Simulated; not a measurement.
**C$_{2}$Hf$_{2}$ (quintet): density, localisation and related maps**

Input file:

```
crystal:
  periodic: [false, false, false]
  atoms:
    - {symbol: Hf, position_ang: [1.069040, 0.374992, -1.592881]}
    - {symbol: Hf, position_ang: [-1.069363, -0.385755, 1.590091]}
    - {symbol: C, position_ang: [0.602491, -0.110461, 0.378290]}
    - {symbol: C, position_ang: [-0.602167, 0.121224, -0.375499]}
basis:
  gaussian: {orbitals: def2-TZVP, initial_orbitals: start.molden}
magnetization: {spin_polarized: true, initial_magnetization: 4}
hamiltonian: {xc: pbe0, dispersion: d4}
scf: {omitted_lower_state_checks: [starts]}
output: {orbitals: {seedname: orbitals}}
```

Run with:

```sh
dft run in.yaml --threads 4 --pin off --events-out ev --progress --plain --max-ram 3916MiB
```

Geometry: B3LYP-D4/def2-TZVP; core potentials replace the inner electrons of Hf.

Computed with UKS PBE0-D4/def2-TZVP.

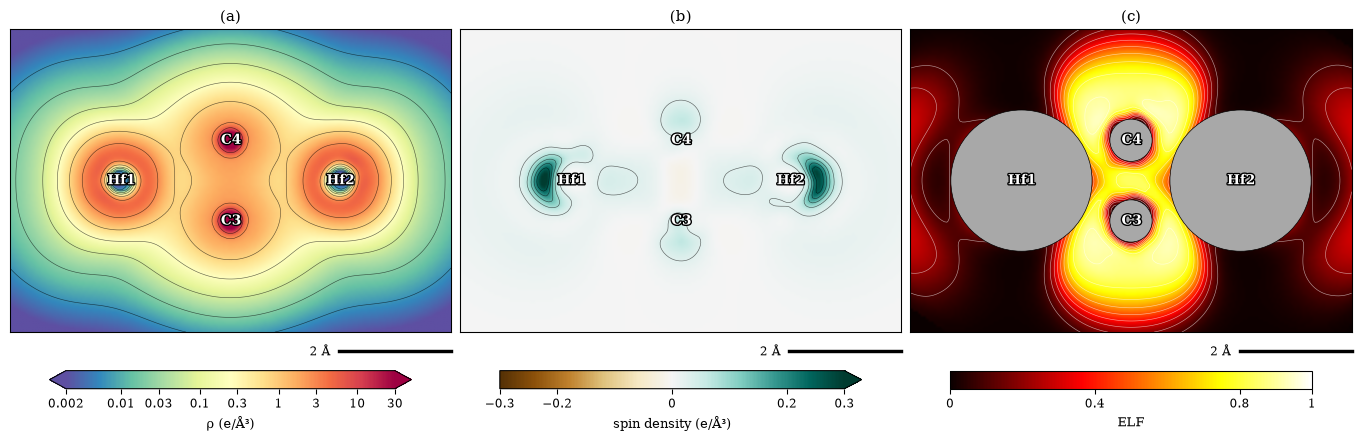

Figure 1. (a) electron density; (b) spin density (α minus β); (c) ELF on the molecular plane. Grey discs cover the atomic cores in the ELF map.

What do the fields say about this system?

Answer.
- Atoms in the plane: Hf and C.
- C–C (1.44 Å): the density is about 1.8 e/Å³ at the midpoint; the ELF peaks at about 0.85 between the atoms; localised, covalent bonding.
- C–Hf (2.08 Å): the density is about 0.79 e/Å³ at the midpoint; the ELF peaks at about 0.80 in the valence shell of C, 0.7 Å from its nucleus, and is about 0.30 at the midpoint.
- The unpaired spin (4 electrons) lies mostly on Hf1 (about 1.8), Hf2 (about 1.8), C3 (about 0.2) and C4 (about 0.2), in electrons by Hirshfeld's partition.

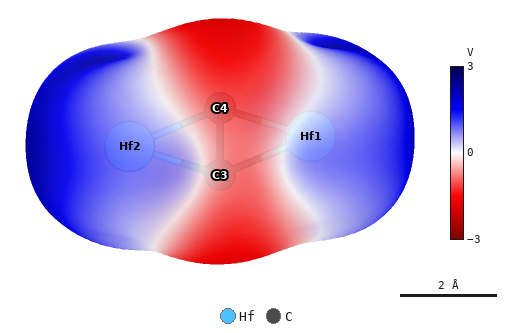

Figure 2. The electrostatic potential painted on the density surface at 0.002 e/bohr³, seen at a tilt; red is negative and blue positive.

Where is the surface potential most negative and most positive?

Answer. The most negative region (about −1.7 V) lies over C3 and C4, the most positive (about +2.2 V) over Hf1 and Hf2.

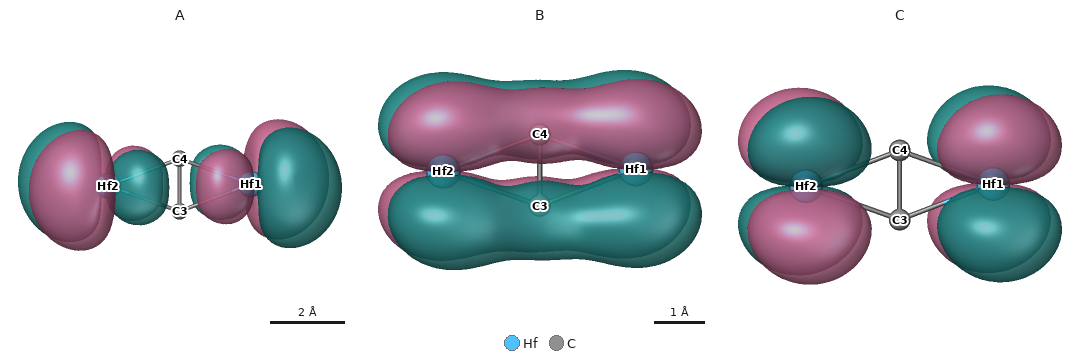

Figure 3. Three frontier orbitals at ±0.06 Å⁻³ᐟ² (teal and pink are the two phases), in no order.

Which picture is the HOMO−1, the HOMO and the LUMO? All are α orbitals.

Answer. B is the HOMO−1 (α) (−4.33 eV). Its weight (Hirshfeld) is mainly on Hf1 (about 40 %), Hf2 (about 40 %), C3 (about 10 %) and C4 (about 10 %); it is gerade (even under inversion). C is the HOMO (α) (−3.65 eV). It lies mainly on Hf1 (about 45 %) and Hf2 (about 45 %); it is ungerade (odd under inversion). A is the LUMO (α) (−1.54 eV). Its weight (Hirshfeld) is mainly on Hf1 (about 50 %) and Hf2 (about 50 %); it is gerade (even under inversion).

What is the gap between the highest occupied and lowest empty α orbitals?

Answer. 2.11 eV between the orbital energies.

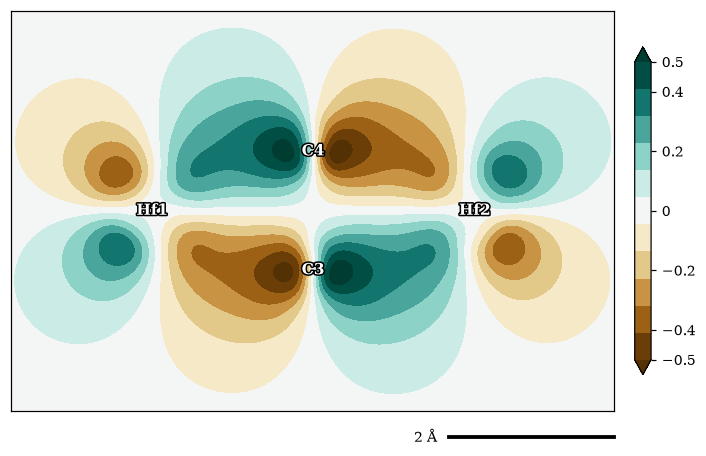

Figure 4. One frontier orbital on the molecular plane (values in Å⁻³ᐟ²; the overall sign is arbitrary).

Which orbital is it: HOMO (β) or LUMO (β)?

Answer. The HOMO (β), at −5.06 eV. By Hirshfeld shares it lies mainly on Hf1 (about 25 %), Hf2 (about 25 %), C3 (about 25 %) and C4 (about 25 %); it is symmetric in the molecular plane (an in-plane orbital: σ, lone-pair or in-plane π type); it is gerade (even under inversion).

Time and hardware: the PBE0-D4/def2-TZVP single point behind this (4 atoms in its input) took 13 s of wall time on 4 threads of Arm Neoverse N1. The host was shared, so the time is rough. The program was a development build.
